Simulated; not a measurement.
# Simulated STM of W(100)-p(2x2)-K surface alloy, part 2 of 3

What would an STM show on W(100)-p(2x2)-K surface alloy at several biases?

Plane-wave DFT, PBE, built-in PAW (the session's first sound run).

So far, work function, upper face (eV): step 2 (relaxation) 2.69.

### Step 3. Images and spectra

This step: plane-wave DFT, PBE, built-in PAW; Tersoff-Hamann images.

In the Tersoff-Hamann model the current follows the density of the states between the Fermi level and the bias, at the tip's place. That density is a faint tail, so the mesh is dense, empty bands are added and converged tightly, and narrow windows give the spectrum.

File input.yaml:

```yaml
crystal:
  lattice:
    - [6.32, 0.0, 0.0]
    - [0.0, 6.32, 0.0]
    - [0.0, 0.0, 24.276]
  atoms:
    - { symbol: W, position: [0.0, 0.0, 0.350140056] }
    - { symbol: W, position: [0.0, 0.5, 0.350140056] }
    - { symbol: W, position: [0.5, 0.0, 0.350140056] }
    - { symbol: W, position: [0.5, 0.5, 0.350140056] }
    - { symbol: W, position: [0.25, 0.25, 0.4152249135] }
    - { symbol: W, position: [0.25, 0.75, 0.4152249135] }
    - { symbol: W, position: [0.75, 0.25, 0.4152249135] }
    - { symbol: W, position: [0.75, 0.75, 0.4152249135] }
    - { symbol: W, position: [0.0, 0.0, 0.4821051302] }
    - { symbol: W, position: [0.0, 0.5, 0.479930759] }
    - { symbol: W, position: [0.5, 0.0, 0.479930759] }
    - { symbol: W, position: [0.5, 0.5, 0.4807038816] }
    - { symbol: W, position: [0.2515724854, 0.2515724854, 0.5479832087] }
    - { symbol: W, position: [0.2515724854, 0.7484275146, 0.5479832087] }
    - { symbol: W, position: [0.7484275146, 0.2515724854, 0.5479832087] }
    - { symbol: W, position: [0.7484275146, 0.7484275146, 0.5479832087] }
    - { symbol: W, position: [0.0, 0.0, 0.6071363805] }
    - { symbol: W, position: [0.0, 0.5, 0.6040836786] }
    - { symbol: W, position: [0.5, 0.0, 0.6040836786] }
    - { symbol: K, position: [0.5, 0.5, 0.6779381608] }
kpoints:
  mp_grid: { grid: [10, 10, 1] }
hamiltonian:
  xc: pbe
scf:
  occupations: { method: fermi_dirac, width: 0.05 }
  convergence: { dr2_threshold: 1.0e-09 }
  n_extra_bands: 38
efield:
  axis: 3
  dipole_correction: true
  ramp_position: 0.97
  ramp_width: 0.06
output:
  band_densities:
    - { e_range: [-0.1, 0] }
    - { e_range: [-0.5, 0] }
    - { e_range: [-1.0, 0] }
    - { e_range: [0, 0.1] }
    - { e_range: [0, 0.5] }
    - { e_range: [0, 1.0] }
    - { e_range: [-2.0, -1.8] }
    - { e_range: [-1.8, -1.6] }
    - { e_range: [-1.6, -1.4] }
    - { e_range: [-1.4, -1.2] }
    - { e_range: [-1.2, -1.0] }
    - { e_range: [-1.0, -0.8] }
    - { e_range: [-0.8, -0.6] }
    - { e_range: [-0.6, -0.4] }
    - { e_range: [-0.4, -0.2] }
    - { e_range: [-0.2, 0.0] }
    - { e_range: [0.0, 0.2] }
    - { e_range: [0.2, 0.4] }
    - { e_range: [0.4, 0.6] }
    - { e_range: [0.6, 0.8] }
    - { e_range: [0.8, 1.0] }
    - { e_range: [1.0, 1.2] }
    - { e_range: [1.2, 1.4] }
    - { e_range: [1.4, 1.6] }
    - { e_range: [1.6, 1.8] }
    - { e_range: [1.8, 2.0] }
  band_residual_tolerance: 0.0001
  dos: { projected: true, e_range: [-5, 4] }
  write_potential: true
  write_density: true
  volumetric_format: npy
```

On the command line:

```
$ dft run input.yaml --threads 8 --pin off --max-ram 12288MiB --backend cpu --events-out ev --progress --plain --runs-dir out
```

Numbers of over 12 decimals in the logs are rounded to 6 here.

Log:

```text
[...]
Crystal: 20 atoms, lattice volume = 969.642 Å³
Basis set: ecut = 420 eV, 19021 PW (Γ)
Bands: 176, of which v1, the nominal top of the filled ones, is band 138 counted from 1 (137 counted from 0)
Symmetry: 8 space group operations
[...]
k-points: 21 of 100
[...]
SCF iter   1: F=—  HF=-198830.588069 eV  |F-HF|=—  |Δ(HF+E_count)|=         —  Δρ=6.09e-3  dr2=2.21e0  ethr=1.77e-3  p=0.462 e·Å  D=8.61e-2 V/Å  ΔV_dip=-2.09 eV  dr2_dipole=6.22e-1  V_vac-E_F(+/−)=2.37/4.46 eV  ⟨swp⟩=9.8  Hψ=17575  notcnv=0  defer=134
[...]
SCF iter  12: F=-198830.443828 eV  HF=-198830.443828 eV  |F-HF|=8.73e-11  |Δ(HF+E_count)|=  6.11e-10  Δρ=1.07e-7  dr2=3.96e-10  ethr=1.00e-12  p=0.325 e·Å  D=6.06e-2 V/Å  ΔV_dip=-1.47 eV  dr2_dipole=2.16e-13  V_vac-E_F(+/−)=2.73/4.21 eV  ⟨swp⟩=19.3  Hψ=15735  notcnv=0
SCF 1 converged in 12 iterations: F = -198830.443828 eV  dr2 = 3.96e-10
[...]
NSCF: frozen V_eff on 3 k-points
efield: sawtooth ramp at fractional position 0.9700 (kept from the solve that this one continues, or follows in the run), width 0.0600; the density the first Hamiltonian is built on has a dipole p = 0.325 e·Å; the dipole correction subtracts the counter field D = 6.06e-2 V/Å, which shifts the + side's vacuum level by -1.47 eV against the − side's; the planar-averaged density in the ramp window peaks in size at 1.4e-6 e/Å³
[...]
SCF converged after 12 iterations
Free energy (F): -198830.443828 eV
[...]
Internal energy: -198830.249388 eV  (E = F + TS)
E sigma→0 (E₀):  -198830.346608 eV
Entropy (-TS):   -0.194440 eV (-9.722 meV/atom)
Fermi energy:    4.920431 eV
Dipole field:    D = 0.060622 V/Å  (p = 0.324847 e·Å, saw-weighted, corrected)
Work function:   Φ+ = 2.7341 eV   Φ− = 4.2058 eV
[...]
--- Band table (eV; the first three rows and the last of 21) ---
  k-point 0: bands = [... 134 lower, 4.8215, 4.8238, 4.9851, 5.0241, 5.1525, 5.1525, 5.1897, 5.7982, ... 34 higher]
  k-point 1: bands = [... 134 lower, 4.7734, 4.8393, 4.9775, 5.0601, 5.0948, 5.2834, 5.2915, 5.6633, ... 34 higher]
  k-point 2: bands = [... 134 lower, 4.7793, 4.8288, 4.9428, 4.9801, 5.1687, 5.2659, 5.4359, 5.5774, ... 34 higher]
  k-point 20: bands = [... 134 lower, 4.6440, 4.7306, 4.7477, 4.7477, 4.7507, 4.8764, 4.8764, 4.8794, ... 34 higher]
--- Band densities, each state counted as filled ---
  window                                       electrons  max residual (eV)  cut levels
  e_range: [-0.1, 0]                            2.580000             2.9e-6           0
  e_range: [-0.5, 0]                           11.520000             2.9e-6           0
  e_range: [-1, 0]                             19.300000             2.9e-6           0
  e_range: [0, 0.1]                             2.580000             1.0e-5           0
  e_range: [0, 0.5]                             8.560000             2.4e-5           0
  e_range: [0, 1]                              17.180000             4.8e-5           0
  e_range: [-2, -1.8]                           5.080000             2.2e-6           0
  e_range: [-1.8, -1.6]                         4.740000             2.1e-6           0
  e_range: [-1.6, -1.4]                         4.980000             2.2e-6           0
  e_range: [-1.4, -1.2]                         3.700000             2.2e-6           0
  e_range: [-1.2, -1]                           3.940000             2.2e-6           0
  e_range: [-1, -0.8]                           3.220000             2.2e-6           0
  e_range: [-0.8, -0.6]                         3.240000             1.2e-6           0
  e_range: [-0.6, -0.4]                         2.860000             1.4e-6           0
  e_range: [-0.4, -0.2]                         4.720000             1.5e-6           0
  e_range: [-0.2, 0]                            5.260000             2.9e-6           0
  e_range: [0, 0.2]                             4.220000             1.8e-5           0
  e_range: [0.2, 0.4]                           2.860000             2.4e-5           0
  e_range: [0.4, 0.6]                           2.680000             4.5e-5           0
  e_range: [0.6, 0.8]                           3.640000             4.8e-5           0
  e_range: [0.8, 1]                             3.780000             3.0e-5           0
  e_range: [1, 1.2]                             3.900000             3.5e-5           0
  e_range: [1.2, 1.4]                           5.300000             4.0e-5           0
  e_range: [1.4, 1.6]                           5.580000             3.4e-5           0
  e_range: [1.6, 1.8]                           5.220000             3.4e-5           0
  e_range: [1.8, 2]                             4.680000             3.4e-5           0
```

Wall time 90 s (8 threads of AMD EPYC 7B13 (Zen 3), shared host); peak memory 7.8 GiB; 11 min of CPU time.

Reading the cycles: dr2 is the Hartree energy of the density residual (eV), the measure of convergence; HF is the Harris–Foulkes estimate of the energy, which meets the free energy F at convergence.

Numbers from this step:

| Quantity | Value |
| --- | --- |
| energy at zero smearing | -198830.3466 eV |
| work function, upper face | 2.734 eV |
| work function, lower face | 4.206 eV |
| dipole along the normal | 0.3248 e·Å |
| decay constant at -0.1 V | 0.8261 Å⁻¹ |
| decay constant at -0.5 V | 0.8399 Å⁻¹ |
| decay constant at -1 V | 0.8490 Å⁻¹ |
| decay constant at +0.1 V | 0.8496 Å⁻¹ |
| decay constant at +0.5 V | 0.8207 Å⁻¹ |
| decay constant at +1 V | 0.8046 Å⁻¹ |
| step between the vacuum levels | -1.472 eV |

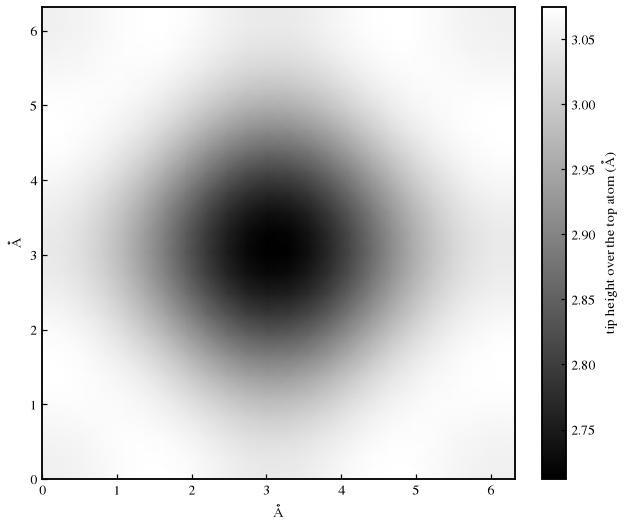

Tip height over the top atom over a1 and a2. Constant current at the density 1.264e-05 e/Å^3, sample bias +0.1 V. The cell is repeated, with its origin at the lower left corner.

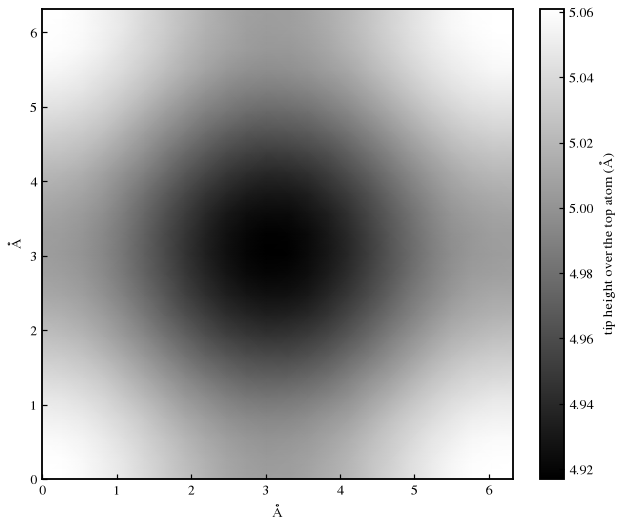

Tip height over the top atom over a1 and a2. Constant current at the density 4.350e-06 e/Å^3, sample bias +0.5 V. The cell is repeated, with its origin at the lower left corner.

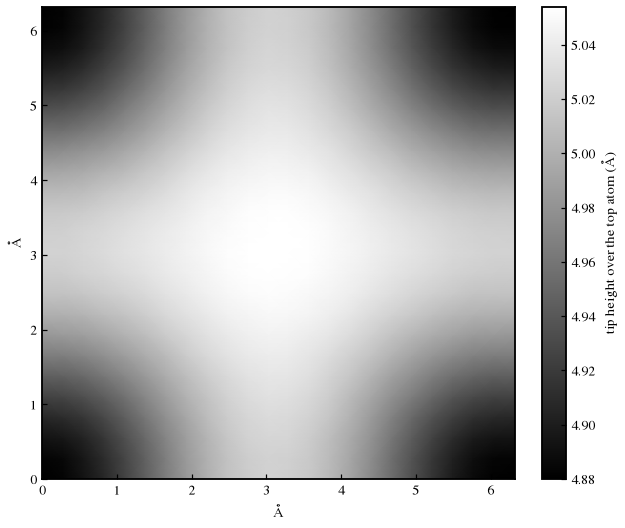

Tip height over the top atom over a1 and a2. Constant current at the density 1.921e-06 e/Å^3, sample bias -0.1 V. The cell is repeated, with its origin at the lower left corner.

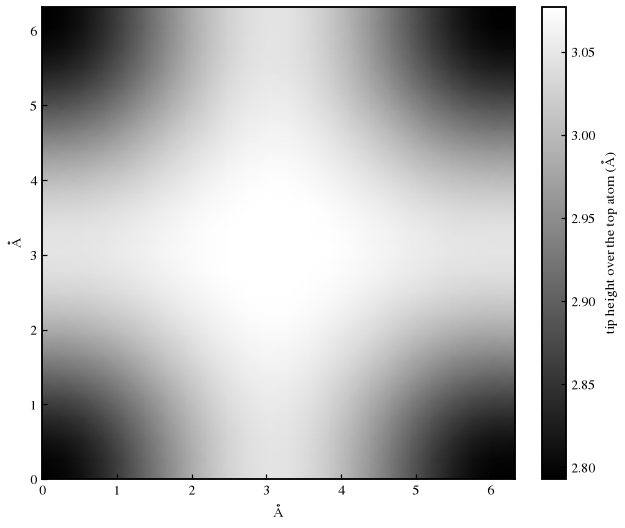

Tip height over the top atom over a1 and a2. Constant current at the density 1.911e-04 e/Å^3, sample bias -0.5 V. The cell is repeated, with its origin at the lower left corner.

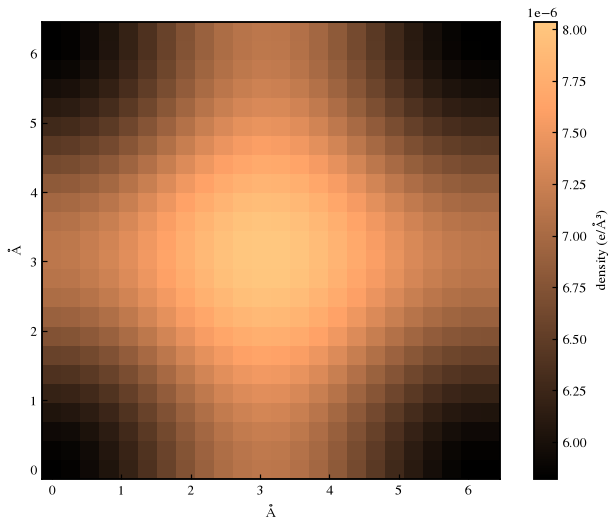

Density over a1 and a2. Constant height 5 Å over the top atom, sample bias -1 V. The cell is repeated, with its origin at the lower left corner.

The local density of states 4 A over the top atom by energy, zero at the Fermi level; values in e/(Å³ eV):

| energy (eV) | mean over the cell | over K (atom 20) | over W (atom 17) |
| --- | --- | --- | --- |
| -1.90 | 6.9e-7 | 6.3e-7 | 6.3e-7 |
| -1.70 | 1.2e-6 | 6.2e-7 | 1.6e-6 |
| -1.50 | 2.3e-6 | 1.8e-6 | 2.8e-6 |
| -1.30 | 2.3e-6 | 2.2e-6 | 2.4e-6 |
| -1.10 | 5.6e-6 | 5.8e-6 | 5.8e-6 |
| -0.90 | 8.8e-6 | 1.3e-5 | 7.7e-6 |
| -0.70 | 3.1e-6 | 4.3e-6 | 2.8e-6 |
| -0.50 | 7.1e-6 | 1.0e-5 | 4.1e-6 |
| -0.30 | 7.5e-5 | 9.0e-5 | 5.8e-5 |
| -0.10 | 1.1e-4 | 1.2e-4 | 8.4e-5 |
| -0.05 | 1.0e-4 | 1.1e-4 | 8.0e-5 |
| 0.05 | 2.4e-5 | 1.7e-5 | 2.7e-5 |
| 0.10 | 2.9e-5 | 2.3e-5 | 2.7e-5 |
| 0.30 | 5.9e-5 | 6.0e-5 | 6.1e-5 |
| 0.50 | 5.0e-5 | 3.3e-5 | 7.0e-5 |
| 0.70 | 5.8e-5 | 5.5e-5 | 7.0e-5 |
| 0.90 | 8.2e-5 | 8.5e-5 | 4.3e-5 |
| 1.10 | 8.6e-5 | 1.1e-4 | 2.9e-5 |
| 1.30 | 1.8e-4 | 2.1e-4 | 4.7e-5 |
| 1.50 | 1.3e-4 | 2.0e-4 | 6.2e-5 |
| 1.70 | 1.7e-4 | 3.0e-4 | 8.2e-5 |
| 1.90 | 2.0e-4 | 3.0e-4 | 1.1e-4 |

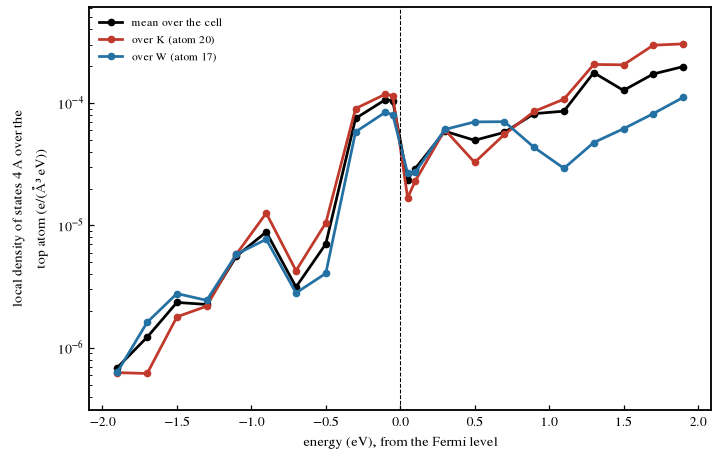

Local density of states 4 A over the top atom, plotted against energy.

States from -1 to 0 eV. Planar mean of the window's density against height over the top atom:

| height over the top atom (Å) | planar mean of the window's density (e/Å³) |
| --- | --- |
| 1.50 | 0.00202 |
| 1.75 | 0.00142 |
| 2.00 | 9.9e-4 |
| 2.25 | 6.8e-4 |
| 2.50 | 4.6e-4 |
| 2.75 | 3.1e-4 |
| 3.00 | 2.1e-4 |
| 3.25 | 1.4e-4 |
| 3.50 | 9.3e-5 |
| 3.75 | 6.1e-5 |
| 4.00 | 4.0e-5 |
| 4.25 | 2.6e-5 |
| 4.50 | 1.7e-5 |
| 4.75 | 1.1e-5 |
| 5.00 | 7.0e-6 |
| 5.25 | 4.5e-6 |
| 5.50 | 2.9e-6 |
| 5.75 | 1.8e-6 |
| 6.00 | 1.2e-6 |
| 6.25 | 7.5e-7 |
| 6.50 | 4.8e-7 |

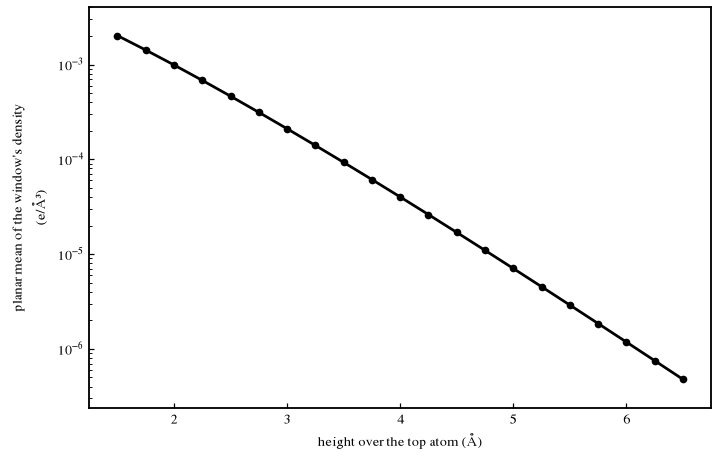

Planar mean of the window's density against height over the top atom.

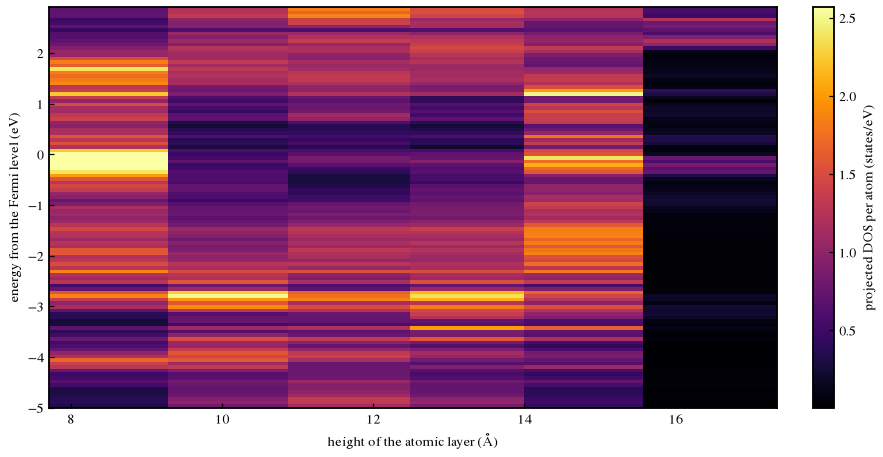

Projected DOS per atom over height of the atomic layer and energy from the Fermi level. Layers: W4 W4 W4 W4 W3 K from below.

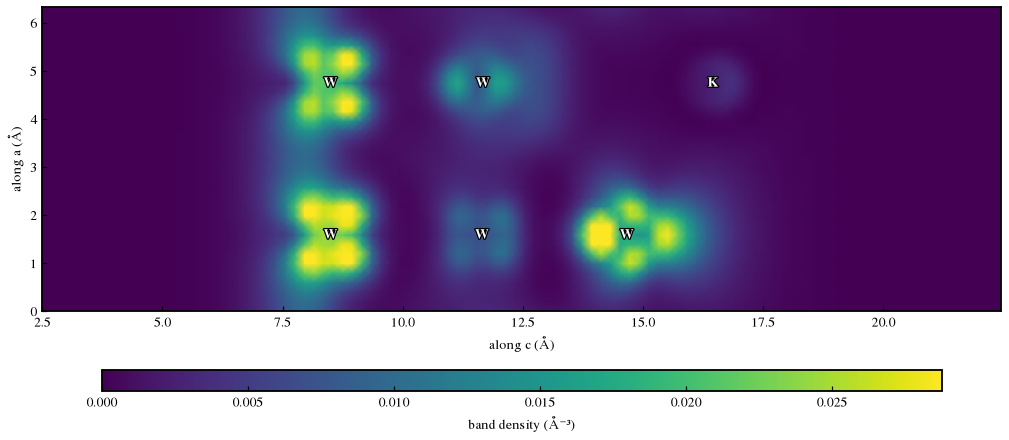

Band density in the ca plane at fractional y = 0.500, with atoms of W and K within 0.2 Å of it. The map starts off the cell's origin, so that atoms lie inside it. The far vacuum is left out of the map.

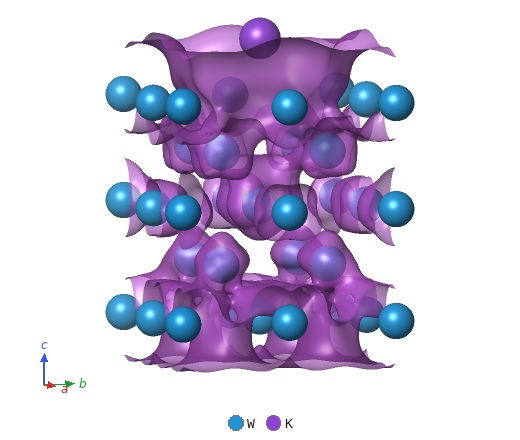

Surface of band density = 0.0052 Å⁻³, which holds about 70 % of the integral of its size.

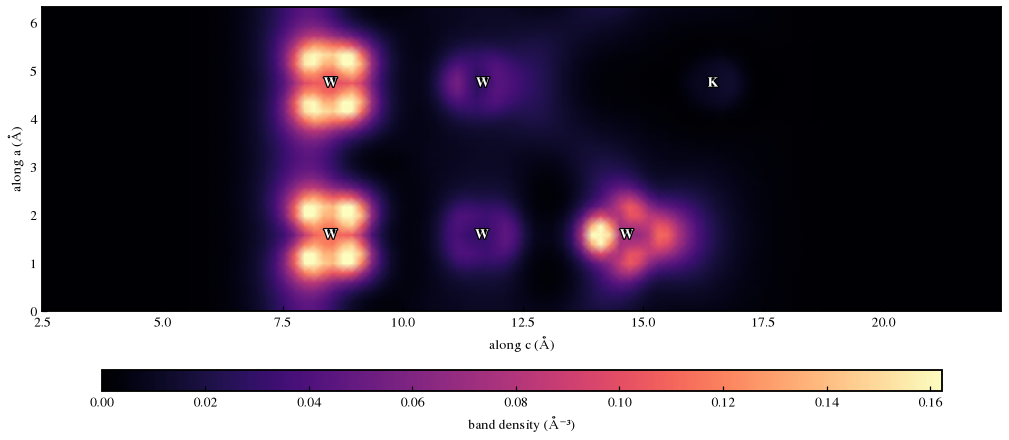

Band density in the ca plane at fractional y = 0.500, with atoms of W and K within 0.2 Å of it. The map starts off the cell's origin, so that atoms lie inside it. The far vacuum is left out of the map.

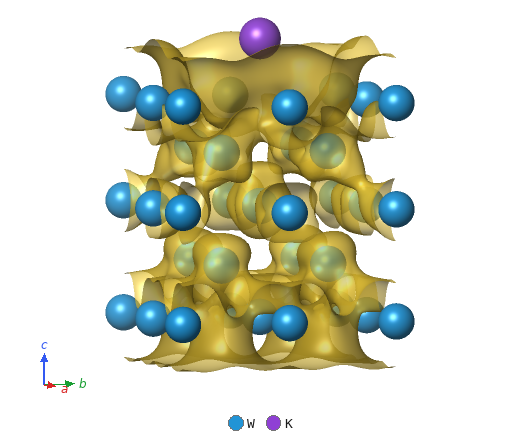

Surface of band density = 0.023 Å⁻³, which holds about 70 % of the integral of its size.

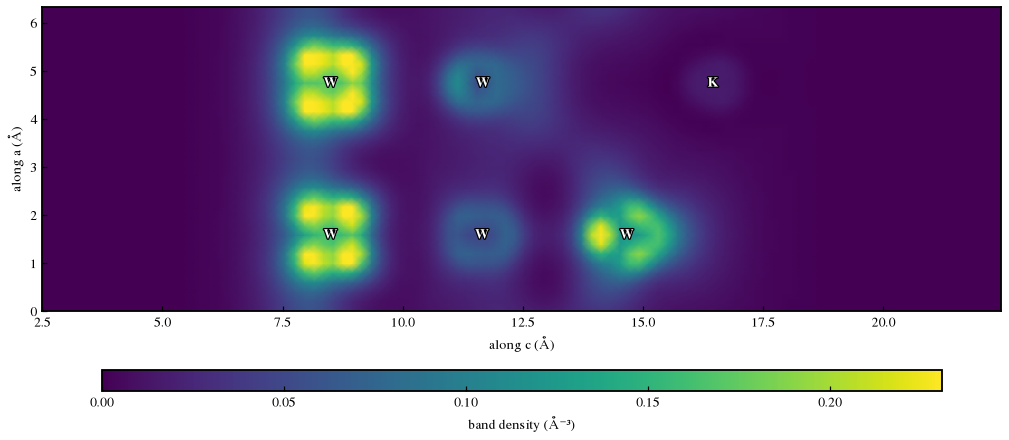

Band density in the ca plane at fractional y = 0.500, with atoms of W and K within 0.2 Å of it. The map starts off the cell's origin, so that atoms lie inside it. The far vacuum is left out of the map.

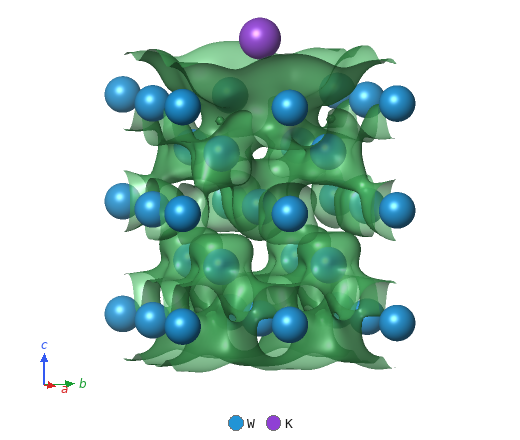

Surface of band density = 0.04 Å⁻³, which holds about 70 % of the integral of its size.

By hand: a state at energy E under a flat barrier decays with κ = 0.512 √(barrier in eV) Å⁻¹. For the window at +0.1 V the mean barrier is 2.73 − (+0.05) = 2.68 eV, so κ = 0.84 Å⁻¹ for states at the zone centre; the fit gives 0.85 Å⁻¹. The two agree.

Over the biases and setpoints the corrugation runs from 0.068 to 0.36 Å.

[end of part 2 of 3]

[Logs are printed without paths, hosts, clocks, repeated set-up lines and the standing remarks that a program may print on its own settings, such as how far it seeks lower states.]

[Hosts, paths, dates, database ids (printed as entryN), source tags and the programs' standing remarks are cut or masked in the printed files.]
